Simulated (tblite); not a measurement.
# C2H13O2PSi3: the cost of one run

Computed with tblite 0.8.0 and PySCF 2.14.0, with density-fitted response routines of our own, on a single molecule in the gas phase. Atoms count from 0, in the outputs and in this text.

### Step 1. The starting structure

21 atoms, charge 0, multiplicity 1; geometry from: force field or distance geometry start.

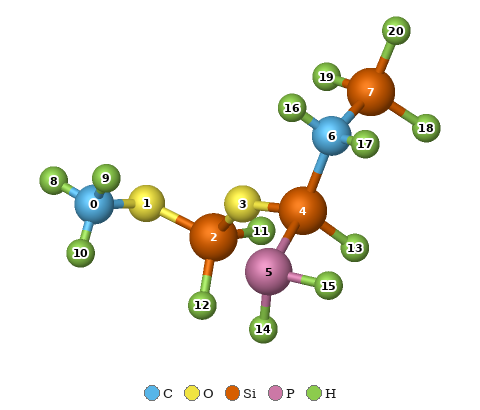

As it starts; carbon blue, oxygen yellow, silicon orange, phosphorus pink, hydrogen green, atoms numbered.

### Step 2. Relaxing the molecule with GFN2-xTB

What the job is given:

```
{"job": {"kind": "relax", "xc": "GFN2-xTB", "basis": "xTB"}, "charge": 0, "multiplicity": 1}
C      3.556700    -0.621800     0.677700
O      2.876300    -1.309400    -0.371800
Si     1.690800    -0.527400    -1.191200
O      0.473100    -0.067600    -0.168400
Si    -0.958600     0.747900    -0.179600
P     -0.487800     2.856200     0.371700
C     -2.218300     0.134000     1.000000
Si    -2.783700    -1.498300     0.373200
H      4.319400    -1.284800     1.094200
H      2.853900    -0.357400     1.493100
H      4.046500     0.278200     0.299900
H      1.123300    -1.421300    -2.234000
H      2.245000     0.686700    -1.823800
H     -1.477800     0.813600    -1.574300
H      0.222400     3.203700    -0.799700
H     -1.706900     3.432200    -0.035000
H     -1.796600     0.034800     2.012500
H     -3.066500     0.816400     1.075100
H     -3.411000    -1.366100    -0.967800
H     -1.680000    -2.490100     0.307500
H     -3.829200    -2.042600     1.285200
```

Command:

```console
$ OMP_NUM_THREADS=1 python probes_run.py task.json out
```

This one command runs all jobs of the session in turn.

**Question.** How long does this first job take on 1 thread of Arm Neoverse V2, shared host?

About 1.6 s.
